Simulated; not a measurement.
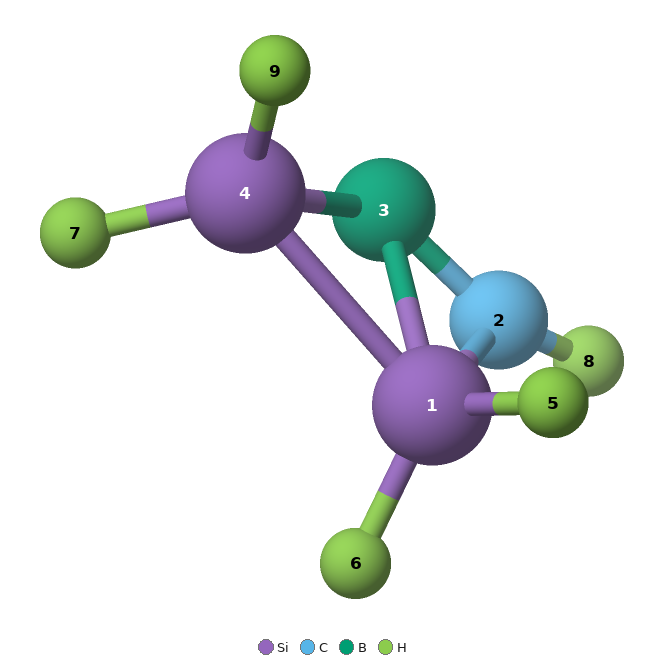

Atoms carry their numbers in the input. The computed structure is the end point of a PBE0-D4/def2-TZVP optimisation. No frequency run is at hand to confirm it as a minimum.

### Which bond is the longest?

Si1–Si4, 2.391 Å.

### What is the dihedral angle Si1–C2–B3–Si4?

0° in size, that is syn (eclipsed).

The PBE0-D4/def2-TZVP run behind this (9 atoms in its input) took 20 s of wall time on 2 threads of Arm Neoverse V2. The host was shared, so the time is rough. The program was a development build.
